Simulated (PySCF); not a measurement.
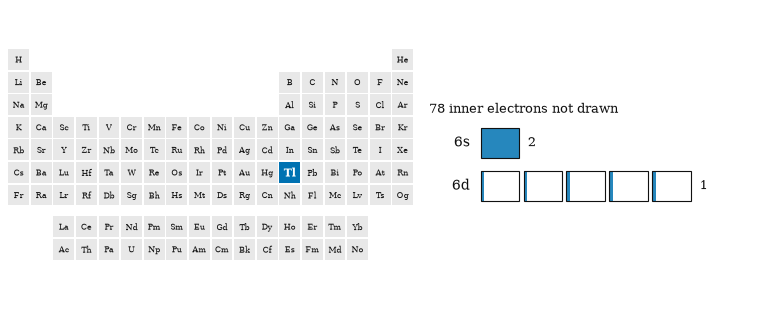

*Left, the place of thallium in the periodic table; right, the outer shells of the nominal configuration: a box for each of the 2l + 1 orbitals, shaded by the share of the shell that is filled, with the electron count at the right.*

# Atomic calculation, with input and output: Tl

Tl, configuration 1s2 2s2 2p6 3s2 3p6 3d10 4s2 4p6 4d10 4f14 5s2 5p6 5d10 6s2 6d1, multiplicity 2. Computed at this level: unrestricted HF, aug-cc-pVTZ-DK3, spin-free X2C-1e, Gaussian nucleus (PySCF).

Results in brief:

- outcome: converged
- total energy: −20241.6009 hartree
- ⟨S²⟩: 0.750
- ⟨L²⟩: 6.00
- SCF iterations: 5
- hardware: 1 CPU thread, shared host
- CPU time: 1 s (integrals apart)

Remarks:

The driver held the occupations shell by shell, and empty p levels lie below the filled 6d. Radii and densities are those of the two-component orbitals, without the picture-change correction, so the innermost s shells come out slightly too small (about 1 % for 1s near Z = 40, more for heavier atoms). This is not the ground configuration of the species.

Input file:
```python
from pyscf import gto, scf, dft, mp, cc
import basis_set_exchange as bse
mol = gto.M(atom="Tl 0 0 0", charge=0, spin=1, symmetry="D2h",
            basis=gto.basis.parse(bse.get_basis("aug-cc-pVTZ-DK3", elements=["Tl"], fmt="nwchem")),
            nucmod="G")
mf = scf.UHF(mol).sfx2c1e()
mf.irrep_nelec = {'Ag': (12, 12), 'B1g': (4, 3), 'B2g': (3, 3), 'B3g': (3, 3), 'Au': (1, 1), 'B1u': (6, 6), 'B2u': (6, 6), 'B3u': (6, 6)}
mf.kernel()
```

The script is an equivalent of what the driver set up; the driver started from orbitals of its own, so the log can be shorter than this script's would be, and it computed the properties (radii, ⟨L²⟩, response) afterwards. It held the occupations shell by shell, which the script's counts by irreducible representation don't always enforce.

Output (extracts):
```
damping factor = 0
level_shift factor = 0
DIIS = <class 'pyscf.scf.diis.CDIIS'>
diis_start_cycle = 1
diis_space = 10
diis_damp = 0
SCF conv_tol = 1e-09
SCF conv_tol_grad = None
number electrons alpha = 41  beta = 40
cycle= 1 E= -20241.6008597027  delta_E= -3.81e-05  |g|= 0.0014  |ddm|= 0.0106
cycle= 2 E= -20241.6008626836  delta_E= -2.98e-06  |g|= 0.000423  |ddm|= 0.00296
cycle= 3 E= -20241.6008629865  delta_E= -3.03e-07  |g|= 3.49e-05  |ddm|= 0.00133
cycle= 4 E= -20241.6008629883  delta_E= -1.73e-09  |g|= 4.69e-06  |ddm|= 0.000161
cycle= 5 E= -20241.6008629883  delta_E= -5.09e-11  |g|= 1.74e-06  |ddm|= 2.18e-05
converged SCF energy = -20241.6008629883  <S^2> = 0.75009859  2S+1 = 2.0000986
```

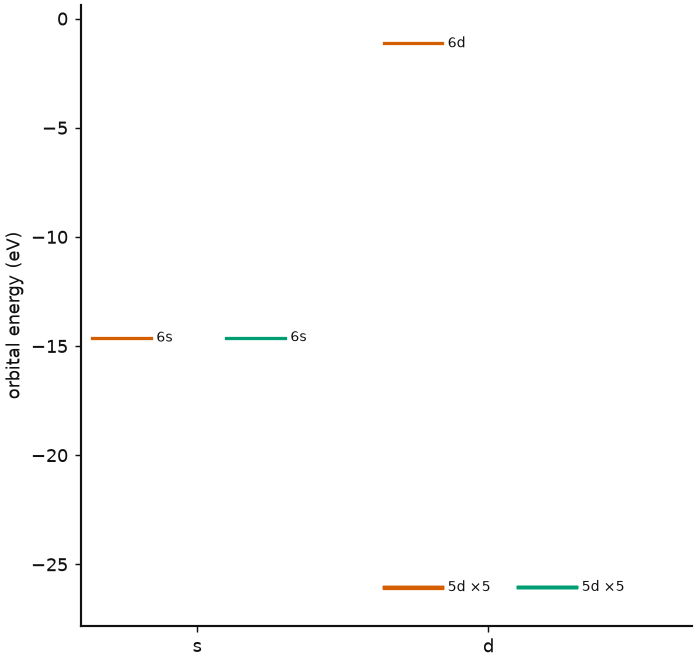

*Orbital energies of the mean field, from the top down to −26.1 eV, by angular momentum, α spin at the left of each column and β at the right; ×n counts the orbitals under one label. Empty levels that the record names by l alone aren't drawn.*

The highest filled orbital is 6d α at −1.14 eV, the lowest empty one p α at −1.17 eV.

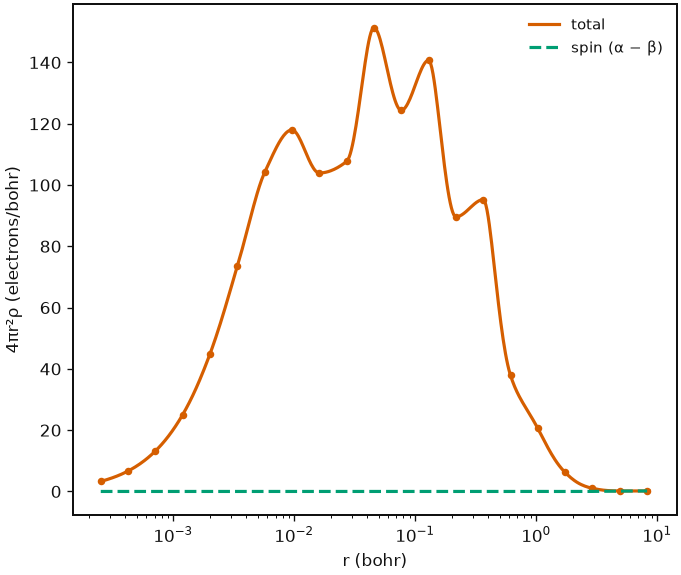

*Spherically averaged radial density 4πr²ρ of the mean field and its spin part; markers are the stored points, which are sparse, and the line is a monotone interpolation between them.*

The largest stored value is 151 electrons/bohr at r = 0.046 bohr. Root-mean-square radii of the shells: 4f 0.510, 5s 0.942, 5p 1.08, 5d 1.47, 6s 2.65, 6d 7.45 bohr.
